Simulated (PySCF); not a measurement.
```yaml
atoms:
  - { symbol: O, position_ang: [2.2122, 1.0262, -1.0019] }
  - { symbol: C, position_ang: [1.6377, 0.0313, -0.6393] }
  - { symbol: O, position_ang: [2.1842, -1.1932, -0.6729] }
  - { symbol: C, position_ang: [0.2780, 0.0362, -0.1166] }
  - { symbol: C, position_ang: [-0.5745, 1.0786, 0.0845] }
  - { symbol: C, position_ang: [-1.7630, 0.5190, 0.6161] }
  - { symbol: C, position_ang: [-1.5393, -0.8196, 0.6956] }
  - { symbol: O, position_ang: [-0.3094, -1.1275, 0.2571] }
  - { symbol: H, position_ang: [3.0736, -1.0780, -1.0344] }
  - { symbol: H, position_ang: [-0.3569, 2.1123, -0.1292] }
  - { symbol: H, position_ang: [-2.6641, 1.0363, 0.9026] }
  - { symbol: H, position_ang: [-2.1429, -1.6473, 1.0304] }
```

Geometry: PBE0-D3(BJ)/def2-TZVP.

Method: PySCF 2.14.0, PBE0/pcSseg-2, SCF density, gas phase, non-relativistic.

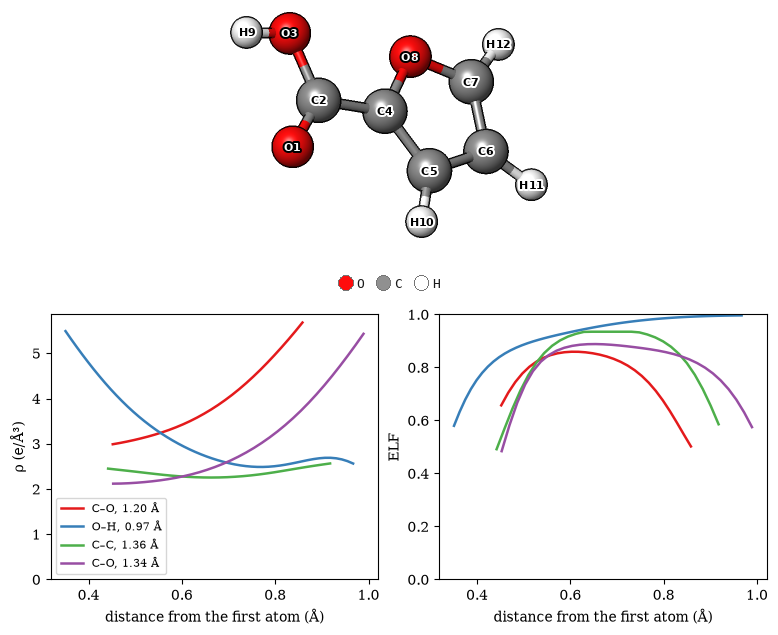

C₅H₄O₃ (SMILES O=C(O)c1ccco1). Electron density and ELF along straight lines between neighbouring atoms. The curves leave out the atomic cores. The structure is drawn too.

### What kind of bonding do the profiles show?

C–O (1.20 Å): the density is about 3.4 e/Å³ at the midpoint; the ELF peaks at about 0.85 between the atoms: a short, multiple covalent bond.
O–H (0.97 Å): ρ at the midpoint is about 3.8 e/Å³; the ELF climbs to about 1 towards the hydrogen, as it does in any bond to H; a covalent bond by its length.
C–C (1.36 Å): ρ is about 2.3 e/Å³ halfway; the ELF peaks at about 0.95 between the atoms: a covalent bond.
C–O (1.34 Å): ρ at the midpoint is about 2.5 e/Å³; the ELF peaks at about 0.90 between the atoms (a shared but strongly polarised pair).

Run time: the PBE0/pcSseg-2 NMR shielding run behind this (12 atoms in its input) needed 38 s of wall time on one thread of AMD EPYC 9R45, with a peak memory of 1.5 GiB. The host was shared with other jobs.
